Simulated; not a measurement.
## Run report: C$_{3}$H$_{5}$NO, molecular dynamics (part 1 of 3)

- system: C$_{3}$H$_{5}$NO
- method: RKS B3LYP-D4/def2-SVP

It belongs to a series of runs on one base structure; here: dynamics from the highest image of the converged band. Figures and captions count atoms from 1; the log counts them from 0 in places.

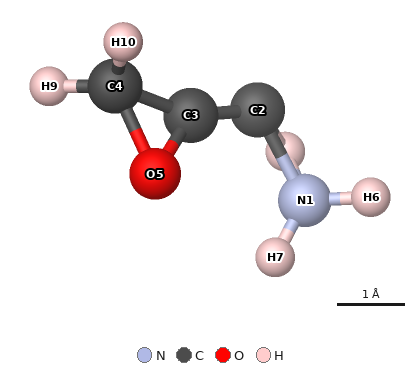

The input geometry (ball-and-stick view, seen at a tilt; atoms are numbered from 1 in the order of the input).

## Input file
```yaml
crystal:
  periodic: [false, false, false]
  atoms:
    - { symbol: "N", position_ang: [-1.508606, -1.057997, -0.291115] }
    - { symbol: C, position_ang: [-0.46833, -0.567518, 0.766455] }
    - { symbol: C, position_ang: [0.421128, 0.268653, 0.254107] }
    - { symbol: C, position_ang: [1.590611, 1.102232, 0.222476] }
    - { symbol: O, position_ang: [0.641159, 0.998338, -0.895236] }
    - { symbol: H, position_ang: [-2.469235, -0.872493, -0.00535] }
    - { symbol: H, position_ang: [-1.33157, -0.890597, -1.289475] }
    - { symbol: H, position_ang: [-0.965512, -1.777859, 0.487233] }
    - { symbol: H, position_ang: [2.58048, 0.669346, 0.026151] }
    - { symbol: H, position_ang: [1.592873, 2.076794, 0.727853] }
basis:
  gaussian: { orbitals: def2-SVP }
hamiltonian:
  xc: b3lyp
  dispersion: d4
md:
  timestep: 0.5
  n_steps: 200
  ensemble: nve
  temperature: 100.0
  initial_velocities: maxwell_boltzmann
  seed: 11626
```

Launched with:
```bash
dft run input.yaml --threads 2 --pin off --max-ram 3072MiB --backend cpu --events-out ev --progress --plain --runs-dir out
```

## What the program printed
```
Engine: dft, aarch64-unknown-linux-gnu
Functional definition: B3LYP
  parameter a0 = 0.2
  parameter ax = 0.72
  parameter ac = 0.81
  exchange = (1 - a0 - ax)*slater_x + ax*b88_x + a0*exact_x
  correlation = (1 - ac)*vwn_rpa_c + ac*lyp_c
1080 factors; integrals over basis functions are off by at most 4.3e-4 eV
mean field evaluation 1: about -6712.6410 eV, gradient 4.9e1 eV
mean field evaluation 2: about -6711.5952 eV, gradient 5.5e1 eV
mean field evaluation 4: about -6718.3819 eV, gradient 3.2e0 eV
mean field evaluation 8: about -6718.4374 eV, gradient 5.2e-2 eV
mean field evaluation 16: about -6718.4374 eV, gradient 3.5e-5 eV
mean field -6718.43735873 eV, -246.8980190128 hartree, gradient 3.5e-5 eV, S^2 0.000000; 0 other end points of the search recorded, 0 dependent functions left out
the calculation of the forces begins
reference -6718.43758134 eV, -246.8980271937 hartree; 19, 19 occupied and 76, 76 virtual orbitals, 1080 factors
md step     0: t =     0.00 fs  T =   100.0 K  F+E_penalty+E_count = -6718.69359668 eV  E_kin = 0.103408 eV  conserved = -6718.59018868 eV  (27 SCF iters)
these checks for a lower state are left out or cut short: starts, cluster_reference, orbital_swaps, neighbouring_geometries, increment
1080 factors; integrals over basis functions are off by at most 4.4e-4 eV
mean field -6718.43668502 eV, -246.8979942546 hartree, gradient 1.9e-5 eV, S^2 0.000000; 0 other end points of the search recorded, 0 dependent functions left out
the calculation of the forces begins
reference -6718.43690775 eV, -246.8980024398 hartree; 19, 19 occupied and 76, 76 virtual orbitals, 1080 factors
md step     1: t =     0.50 fs  T =    99.3 K  F+E_penalty+E_count = -6718.69286661 eV  E_kin = 0.102693 eV  conserved = -6718.59017406 eV  (32 SCF iters)
[... from here on the SCF iterations and repeated set-up lines of each step are left out, up to the last step ...]
md step     2: t =     1.00 fs  T =    97.6 K  F+E_penalty+E_count = -6718.69108993 eV  E_kin = 0.100966 eV  conserved = -6718.59012426 eV  (32 SCF iters)
md step     3: t =     1.50 fs  T =    95.8 K  F+E_penalty+E_count = -6718.68907496 eV  E_kin = 0.099023 eV  conserved = -6718.59005237 eV  (32 SCF iters)
md step     4: t =     2.00 fs  T =    94.8 K  F+E_penalty+E_count = -6718.68798100 eV  E_kin = 0.098005 eV  conserved = -6718.58997592 eV  (32 SCF iters)
md step     5: t =     2.50 fs  T =    95.9 K  F+E_penalty+E_count = -6718.68904465 eV  E_kin = 0.099134 eV  conserved = -6718.58991079 eV  (32 SCF iters)
md step     6: t =     3.00 fs  T =   100.1 K  F+E_penalty+E_count = -6718.69333254 eV  E_kin = 0.103467 eV  conserved = -6718.58986538 eV  (32 SCF iters)
md step     7: t =     3.50 fs  T =   108.1 K  F+E_penalty+E_count = -6718.70160918 eV  E_kin = 0.111771 eV  conserved = -6718.58983834 eV  (32 SCF iters)
md step     8: t =     4.00 fs  T =   120.4 K  F+E_penalty+E_count = -6718.71436169 eV  E_kin = 0.124542 eV  conserved = -6718.58981930 eV  (32 SCF iters)
md step     9: t =     4.50 fs  T =   137.5 K  F+E_penalty+E_count = -6718.73195991 eV  E_kin = 0.142164 eV  conserved = -6718.58979625 eV  (32 SCF iters)
md step    10: t =     5.00 fs  T =   159.6 K  F+E_penalty+E_count = -6718.75484877 eV  E_kin = 0.165083 eV  conserved = -6718.58976601 eV  (32 SCF iters)
md step    11: t =     5.50 fs  T =   187.5 K  F+E_penalty+E_count = -6718.78363610 eV  E_kin = 0.193904 eV  conserved = -6718.58973197 eV  (32 SCF iters)
md step    12: t =     6.00 fs  T =   221.8 K  F+E_penalty+E_count = -6718.81908399 eV  E_kin = 0.229396 eV  conserved = -6718.58968778 eV  (32 SCF iters)
md step    13: t =     6.50 fs  T =   263.5 K  F+E_penalty+E_count = -6718.86212780 eV  E_kin = 0.272485 eV  conserved = -6718.58964293 eV  (32 SCF iters)
md step    14: t =     7.00 fs  T =   313.4 K  F+E_penalty+E_count = -6718.91369959 eV  E_kin = 0.324056 eV  conserved = -6718.58964309 eV  (31 SCF iters, 3 dispersion substeps)
md step    15: t =     7.50 fs  T =   371.9 K  F+E_penalty+E_count = -6718.97424350 eV  E_kin = 0.384532 eV  conserved = -6718.58971166 eV  (31 SCF iters, 3 dispersion substeps)
md step    16: t =     8.00 fs  T =   438.4 K  F+E_penalty+E_count = -6719.04321866 eV  E_kin = 0.453354 eV  conserved = -6718.58986434 eV  (31 SCF iters, 3 dispersion substeps)
md step    17: t =     8.50 fs  T =   511.3 K  F+E_penalty+E_count = -6719.11884216 eV  E_kin = 0.528744 eV  conserved = -6718.59009861 eV  (28 SCF iters, 3 dispersion substeps)
md step    18: t =     9.00 fs  T =   587.7 K  F+E_penalty+E_count = -6719.19811505 eV  E_kin = 0.607721 eV  conserved = -6718.59039355 eV  (31 SCF iters, 3 dispersion substeps)
md step    19: t =     9.50 fs  T =   663.8 K  F+E_penalty+E_count = -6719.27712000 eV  E_kin = 0.686402 eV  conserved = -6718.59071839 eV  (31 SCF iters, 3 dispersion substeps)
md step    20: t =    10.00 fs  T =   735.4 K  F+E_penalty+E_count = -6719.35147692 eV  E_kin = 0.760435 eV  conserved = -6718.59104218 eV  (31 SCF iters, 3 dispersion substeps)
md step    21: t =    10.50 fs  T =   798.3 K  F+E_penalty+E_count = -6719.41681855 eV  E_kin = 0.825478 eV  conserved = -6718.59134023 eV  (31 SCF iters, 3 dispersion substeps)
md step    22: t =    11.00 fs  T =   848.7 K  F+E_penalty+E_count = -6719.46920589 eV  E_kin = 0.877616 eV  conserved = -6718.59158966 eV  (31 SCF iters, 3 dispersion substeps)
md step    23: t =    11.50 fs  T =   883.6 K  F+E_penalty+E_count = -6719.50551493 eV  E_kin = 0.913750 eV  conserved = -6718.59176523 eV  (31 SCF iters, 3 dispersion substeps)
md step    24: t =    12.00 fs  T =   901.3 K  F+E_penalty+E_count = -6719.52384168 eV  E_kin = 0.932003 eV  conserved = -6718.59183904 eV  (31 SCF iters, 3 dispersion substeps)
md step    25: t =    12.50 fs  T =   901.4 K  F+E_penalty+E_count = -6719.52388060 eV  E_kin = 0.932086 eV  conserved = -6718.59179462 eV  (31 SCF iters, 3 dispersion substeps)
md step    26: t =    13.00 fs  T =   885.3 K  F+E_penalty+E_count = -6719.50709944 eV  E_kin = 0.915461 eV  conserved = -6718.59163862 eV  (30 SCF iters, 3 dispersion substeps)
md step    27: t =    13.50 fs  T =   856.0 K  F+E_penalty+E_count = -6719.47657375 eV  E_kin = 0.885174 eV  conserved = -6718.59139954 eV  (31 SCF iters, 3 dispersion substeps)
md step    28: t =    14.00 fs  T =   817.5 K  F+E_penalty+E_count = -6719.43651066 eV  E_kin = 0.845393 eV  conserved = -6718.59111778 eV  (31 SCF iters, 3 dispersion substeps)
md step    29: t =    14.50 fs  T =   774.4 K  F+E_penalty+E_count = -6719.39161480 eV  E_kin = 0.800781 eV  conserved = -6718.59083409 eV  (31 SCF iters, 3 dispersion substeps)
md step    30: t =    15.00 fs  T =   731.0 K  F+E_penalty+E_count = -6719.34646886 eV  E_kin = 0.755888 eV  conserved = -6718.59058105 eV  (31 SCF iters, 3 dispersion substeps)
md step    31: t =    15.50 fs  T =   691.1 K  F+E_penalty+E_count = -6719.30503826 eV  E_kin = 0.714655 eV  conserved = -6718.59038332 eV  (32 SCF iters, 3 dispersion substeps)
md step    32: t =    16.00 fs  T =   657.6 K  F+E_penalty+E_count = -6719.27030033 eV  E_kin = 0.680039 eV  conserved = -6718.59026089 eV  (32 SCF iters, 3 dispersion substeps)
md step    33: t =    16.50 fs  T =   632.2 K  F+E_penalty+E_count = -6719.24395243 eV  E_kin = 0.653721 eV  conserved = -6718.59023119 eV  (32 SCF iters, 3 dispersion substeps)
md step    34: t =    17.00 fs  T =   614.9 K  F+E_penalty+E_count = -6719.22617275 eV  E_kin = 0.635866 eV  conserved = -6718.59030695 eV  (32 SCF iters, 3 dispersion substeps)
md step    35: t =    17.50 fs  T =   604.4 K  F+E_penalty+E_count = -6719.21547749 eV  E_kin = 0.624990 eV  conserved = -6718.59048741 eV  (28 SCF iters, 3 dispersion substeps)
md step    36: t =    18.00 fs  T =   597.7 K  F+E_penalty+E_count = -6719.20881178 eV  E_kin = 0.618067 eV  conserved = -6718.59074450 eV  (32 SCF iters, 3 dispersion substeps)
md step    37: t =    18.50 fs  T =   590.9 K  F+E_penalty+E_count = -6719.20207636 eV  E_kin = 0.611065 eV  conserved = -6718.59101174 eV  (32 SCF iters, 3 dispersion substeps)
md step    38: t =    19.00 fs  T =   580.3 K  F+E_penalty+E_count = -6719.19124275 eV  E_kin = 0.600058 eV  conserved = -6718.59118509 eV  (32 SCF iters, 3 dispersion substeps)
md step    39: t =    19.50 fs  T =   563.6 K  F+E_penalty+E_count = -6719.17396688 eV  E_kin = 0.582806 eV  conserved = -6718.59116059 eV  (32 SCF iters, 3 dispersion substeps)
md step    40: t =    20.00 fs  T =   541.7 K  F+E_penalty+E_count = -6719.15110076 eV  E_kin = 0.560195 eV  conserved = -6718.59090577 eV  (32 SCF iters, 3 dispersion substeps)
md step    41: t =    20.50 fs  T =   518.8 K  F+E_penalty+E_count = -6719.12702187 eV  E_kin = 0.536496 eV  conserved = -6718.59052583 eV  (32 SCF iters, 3 dispersion substeps)
md step    42: t =    21.00 fs  T =   500.6 K  F+E_penalty+E_count = -6719.10787005 eV  E_kin = 0.517627 eV  conserved = -6718.59024344 eV  (32 SCF iters, 3 dispersion substeps)
md step    43: t =    21.50 fs  T =   491.1 K  F+E_penalty+E_count = -6719.09812412 eV  E_kin = 0.507871 eV  conserved = -6718.59025299 eV  (32 SCF iters, 3 dispersion substeps)
md step    44: t =    22.00 fs  T =   490.4 K  F+E_penalty+E_count = -6719.09770236 eV  E_kin = 0.507143 eV  conserved = -6718.59055944 eV  (33 SCF iters, 3 dispersion substeps)
md step    45: t =    22.50 fs  T =   494.1 K  F+E_penalty+E_count = -6719.10189534 eV  E_kin = 0.510925 eV  conserved = -6718.59097056 eV  (32 SCF iters, 3 dispersion substeps)
md step    46: t =    23.00 fs  T =   496.1 K  F+E_penalty+E_count = -6719.10422960 eV  E_kin = 0.512977 eV  conserved = -6718.59125274 eV  (32 SCF iters, 3 dispersion substeps)
md step    47: t =    23.50 fs  T =   492.0 K  F+E_penalty+E_count = -6719.10003248 eV  E_kin = 0.508749 eV  conserved = -6718.59128368 eV  (32 SCF iters, 3 dispersion substeps)
md step    48: t =    24.00 fs  T =   481.0 K  F+E_penalty+E_count = -6719.08842476 eV  E_kin = 0.497342 eV  conserved = -6718.59108304 eV  (32 SCF iters, 3 dispersion substeps)
md step    49: t =    24.50 fs  T =   465.6 K  F+E_penalty+E_count = -6719.07218044 eV  E_kin = 0.481432 eV  conserved = -6718.59074843 eV  (32 SCF iters, 3 dispersion substeps)
md step    50: t =    25.00 fs  T =   450.6 K  F+E_penalty+E_count = -6719.05630126 eV  E_kin = 0.465914 eV  conserved = -6718.59038731 eV  (31 SCF iters, 3 dispersion substeps)
md step    51: t =    25.50 fs  T =   441.2 K  F+E_penalty+E_count = -6719.04632808 eV  E_kin = 0.456241 eV  conserved = -6718.59008695 eV  (31 SCF iters, 3 dispersion substeps)
md step    52: t =    26.00 fs  T =   441.9 K  F+E_penalty+E_count = -6719.04690027 eV  E_kin = 0.456986 eV  conserved = -6718.58991459 eV  (30 SCF iters, 3 dispersion substeps)
md step    53: t =    26.50 fs  T =   455.2 K  F+E_penalty+E_count = -6719.06062349 eV  E_kin = 0.470701 eV  conserved = -6718.58992247 eV  (28 SCF iters, 3 dispersion substeps)
md step    54: t =    27.00 fs  T =   480.7 K  F+E_penalty+E_count = -6719.08721843 eV  E_kin = 0.497080 eV  conserved = -6718.59013872 eV  (32 SCF iters, 3 dispersion substeps)
md step    55: t =    27.50 fs  T =   515.0 K  F+E_penalty+E_count = -6719.12311223 eV  E_kin = 0.532570 eV  conserved = -6718.59054187 eV  (33 SCF iters, 3 dispersion substeps)
md step    56: t =    28.00 fs  T =   552.0 K  F+E_penalty+E_count = -6719.16185144 eV  E_kin = 0.570816 eV  conserved = -6718.59103518 eV  (32 SCF iters, 3 dispersion substeps)
md step    57: t =    28.50 fs  T =   584.3 K  F+E_penalty+E_count = -6719.19569114 eV  E_kin = 0.604245 eV  conserved = -6718.59144624 eV  (32 SCF iters, 3 dispersion substeps)
md step    58: t =    29.00 fs  T =   606.1 K  F+E_penalty+E_count = -6719.21829453 eV  E_kin = 0.626714 eV  conserved = -6718.59158094 eV  (32 SCF iters, 3 dispersion substeps)
md step    59: t =    29.50 fs  T =   615.4 K  F+E_penalty+E_count = -6719.22765782 eV  E_kin = 0.636323 eV  conserved = -6718.59133509 eV  (32 SCF iters, 3 dispersion substeps)
md step    60: t =    30.00 fs  T =   615.7 K  F+E_penalty+E_count = -6719.22754208 eV  E_kin = 0.636725 eV  conserved = -6718.59081710 eV  (32 SCF iters, 3 dispersion substeps)
md step    61: t =    30.50 fs  T =   614.4 K  F+E_penalty+E_count = -6719.22571790 eV  E_kin = 0.635374 eV  conserved = -6718.59034402 eV  (32 SCF iters, 3 dispersion substeps)
md step    62: t =    31.00 fs  T =   617.9 K  F+E_penalty+E_count = -6719.22922630 eV  E_kin = 0.638993 eV  conserved = -6718.59023282 eV  (32 SCF iters, 3 dispersion substeps)
md step    63: t =    31.50 fs  T =   627.8 K  F+E_penalty+E_count = -6719.23974280 eV  E_kin = 0.649209 eV  conserved = -6718.59053416 eV  (32 SCF iters, 3 dispersion substeps)
md step    64: t =    32.00 fs  T =   640.0 K  F+E_penalty+E_count = -6719.25280632 eV  E_kin = 0.661811 eV  conserved = -6718.59099543 eV  (32 SCF iters, 3 dispersion substeps)
md step    65: t =    32.50 fs  T =   648.1 K  F+E_penalty+E_count = -6719.26144150 eV  E_kin = 0.670148 eV  conserved = -6718.59129368 eV  (33 SCF iters, 3 dispersion substeps)
md step    66: t =    33.00 fs  T =   647.6 K  F+E_penalty+E_count = -6719.26092834 eV  E_kin = 0.669657 eV  conserved = -6718.59127150 eV  (33 SCF iters, 3 dispersion substeps)
md step    67: t =    33.50 fs  T =   638.6 K  F+E_penalty+E_count = -6719.25128996 eV  E_kin = 0.660312 eV  conserved = -6718.59097809 eV  (33 SCF iters, 3 dispersion substeps)
md step    68: t =    34.00 fs  T =   624.9 K  F+E_penalty+E_count = -6719.23673094 eV  E_kin = 0.646162 eV  conserved = -6718.59056845 eV  (32 SCF iters, 3 dispersion substeps)
md step    69: t =    34.50 fs  T =   612.3 K  F+E_penalty+E_count = -6719.22337273 eV  E_kin = 0.633174 eV  conserved = -6718.59019832 eV  (32 SCF iters, 3 dispersion substeps)
md step    70: t =    35.00 fs  T =   606.2 K  F+E_penalty+E_count = -6719.21685076 eV  E_kin = 0.626875 eV  conserved = -6718.58997617 eV  (32 SCF iters, 3 dispersion substeps)
md step    71: t =    35.50 fs  T =   609.8 K  F+E_penalty+E_count = -6719.22057524 eV  E_kin = 0.630616 eV  conserved = -6718.58995891 eV  (27 SCF iters, 3 dispersion substeps)
md step    72: t =    36.00 fs  T =   623.4 K  F+E_penalty+E_count = -6719.23478970 eV  E_kin = 0.644627 eV  conserved = -6718.59016271 eV  (31 SCF iters, 3 dispersion substeps)
md step    73: t =    36.50 fs  T =   643.8 K  F+E_penalty+E_count = -6719.25631913 eV  E_kin = 0.665754 eV  conserved = -6718.59056551 eV  (31 SCF iters, 3 dispersion substeps)
md step    74: t =    37.00 fs  T =   665.2 K  F+E_penalty+E_count = -6719.27897725 eV  E_kin = 0.687880 eV  conserved = -6718.59109725 eV  (31 SCF iters, 3 dispersion substeps)
md step    75: t =    37.50 fs  T =   680.0 K  F+E_penalty+E_count = -6719.29475260 eV  E_kin = 0.703123 eV  conserved = -6718.59162935 eV  (31 SCF iters, 3 dispersion substeps)
md step    76: t =    38.00 fs  T =   680.7 K  F+E_penalty+E_count = -6719.29588313 eV  E_kin = 0.703898 eV  conserved = -6718.59198522 eV  (31 SCF iters, 3 dispersion substeps)
md step    77: t =    38.50 fs  T =   663.0 K  F+E_penalty+E_count = -6719.27757957 eV  E_kin = 0.685581 eV  conserved = -6718.59199866 eV  (31 SCF iters, 3 dispersion substeps)
md step    78: t =    39.00 fs  T =   627.4 K  F+E_penalty+E_count = -6719.24043728 eV  E_kin = 0.648813 eV  conserved = -6718.59162451 eV  (31 SCF iters, 3 dispersion substeps)
md step    79: t =    39.50 fs  T =   580.1 K  F+E_penalty+E_count = -6719.19089571 eV  E_kin = 0.599864 eV  conserved = -6718.59103196 eV  (31 SCF iters, 3 dispersion substeps)
md step    80: t =    40.00 fs  T =   529.9 K  F+E_penalty+E_count = -6719.13849454 eV  E_kin = 0.547941 eV  conserved = -6718.59055375 eV  (31 SCF iters, 3 dispersion substeps)
md step    81: t =    40.50 fs  T =   483.9 K  F+E_penalty+E_count = -6719.09084464 eV  E_kin = 0.500392 eV  conserved = -6718.59045310 eV  (31 SCF iters, 3 dispersion substeps)
md step    82: t =    41.00 fs  T =   443.9 K  F+E_penalty+E_count = -6719.04974217 eV  E_kin = 0.459038 eV  conserved = -6718.59070393 eV  (32 SCF iters, 3 dispersion substeps)
md step    83: t =    41.50 fs  T =   406.7 K  F+E_penalty+E_count = -6719.01153664 eV  E_kin = 0.420509 eV  conserved = -6718.59102741 eV  (32 SCF iters, 3 dispersion substeps)
md step    84: t =    42.00 fs  T =   367.6 K  F+E_penalty+E_count = -6718.97124352 eV  E_kin = 0.380106 eV  conserved = -6718.59113704 eV  (32 SCF iters, 3 dispersion substeps)
md step    85: t =    42.50 fs  T =   324.9 K  F+E_penalty+E_count = -6718.92692114 eV  E_kin = 0.335996 eV  conserved = -6718.59092515 eV  (32 SCF iters, 3 dispersion substeps)
md step    86: t =    43.00 fs  T =   281.4 K  F+E_penalty+E_count = -6718.88150116 eV  E_kin = 0.291036 eV  conserved = -6718.59046542 eV  (32 SCF iters, 3 dispersion substeps)
md step    87: t =    43.50 fs  T =   243.6 K  F+E_penalty+E_count = -6718.84185084 eV  E_kin = 0.251936 eV  conserved = -6718.58991485 eV  (32 SCF iters, 3 dispersion substeps)
md step    88: t =    44.00 fs  T =   219.5 K  F+E_penalty+E_count = -6718.81641950 eV  E_kin = 0.226990 eV  conserved = -6718.58942953 eV  (32 SCF iters, 3 dispersion substeps)
md step    89: t =    44.50 fs  T =   216.3 K  F+E_penalty+E_count = -6718.81276959 eV  E_kin = 0.223642 eV  conserved = -6718.58912778 eV  (28 SCF iters, 3 dispersion substeps)
md step    90: t =    45.00 fs  T =   238.4 K  F+E_penalty+E_count = -6718.83563819 eV  E_kin = 0.246556 eV  conserved = -6718.58908266 eV  (32 SCF iters, 3 dispersion substeps)
md step    91: t =    45.50 fs  T =   286.6 K  F+E_penalty+E_count = -6718.88571686 eV  E_kin = 0.296395 eV  conserved = -6718.58932149 eV  (33 SCF iters, 3 dispersion substeps)
md step    92: t =    46.00 fs  T =   357.2 K  F+E_penalty+E_count = -6718.95920694 eV  E_kin = 0.369388 eV  conserved = -6718.58981928 eV  (32 SCF iters, 3 dispersion substeps)
md step    93: t =    46.50 fs  T =   442.7 K  F+E_penalty+E_count = -6719.04824527 eV  E_kin = 0.457754 eV  conserved = -6718.59049105 eV  (32 SCF iters, 3 dispersion substeps)
md step    94: t =    47.00 fs  T =   533.0 K  F+E_penalty+E_count = -6719.14230850 eV  E_kin = 0.551120 eV  conserved = -6718.59118839 eV  (32 SCF iters, 3 dispersion substeps)
md step    95: t =    47.50 fs  T =   617.8 K  F+E_penalty+E_count = -6719.23059248 eV  E_kin = 0.638871 eV  conserved = -6718.59172144 eV  (32 SCF iters, 3 dispersion substeps)
md step    96: t =    48.00 fs  T =   689.6 K  F+E_penalty+E_count = -6719.30497479 eV  E_kin = 0.713054 eV  conserved = -6718.59192086 eV  (32 SCF iters, 3 dispersion substeps)
md step    97: t =    48.50 fs  T =   745.4 K  F+E_penalty+E_count = -6719.36252846 eV  E_kin = 0.770784 eV  conserved = -6718.59174401 eV  (31 SCF iters, 3 dispersion substeps)
md step    98: t =    49.00 fs  T =   787.8 K  F+E_penalty+E_count = -6719.40602105 eV  E_kin = 0.814667 eV  conserved = -6718.59135381 eV  (32 SCF iters, 3 dispersion substeps)
md step    99: t =    49.50 fs  T =   822.3 K  F+E_penalty+E_count = -6719.44136173 eV  E_kin = 0.850305 eV  conserved = -6718.59105698 eV  (31 SCF iters, 3 dispersion substeps)
md step   100: t =    50.00 fs  T =   852.9 K  F+E_penalty+E_count = -6719.47303379 eV  E_kin = 0.881948 eV  conserved = -6718.59108564 eV  (32 SCF iters, 3 dispersion substeps)
md step   101: t =    50.50 fs  T =   879.3 K  F+E_penalty+E_count = -6719.50068056 eV  E_kin = 0.909269 eV  conserved = -6718.59141183 eV  (31 SCF iters, 3 dispersion substeps)
md step   102: t =    51.00 fs  T =   897.1 K  F+E_penalty+E_count = -6719.51946948 eV  E_kin = 0.927677 eV  conserved = -6718.59179248 eV  (31 SCF iters, 3 dispersion substeps)
md step   103: t =    51.50 fs  T =   900.9 K  F+E_penalty+E_count = -6719.52360908 eV  E_kin = 0.931623 eV  conserved = -6718.59198576 eV  (31 SCF iters, 3 dispersion substeps)
```

The B3LYP-D4/def2-SVP dynamics run behind this (10 atoms in its input) needed 7.1 min on 2 threads of Arm Neoverse V1, with a peak memory of 0.19 GiB. The host was shared with other jobs. The program was a development build.
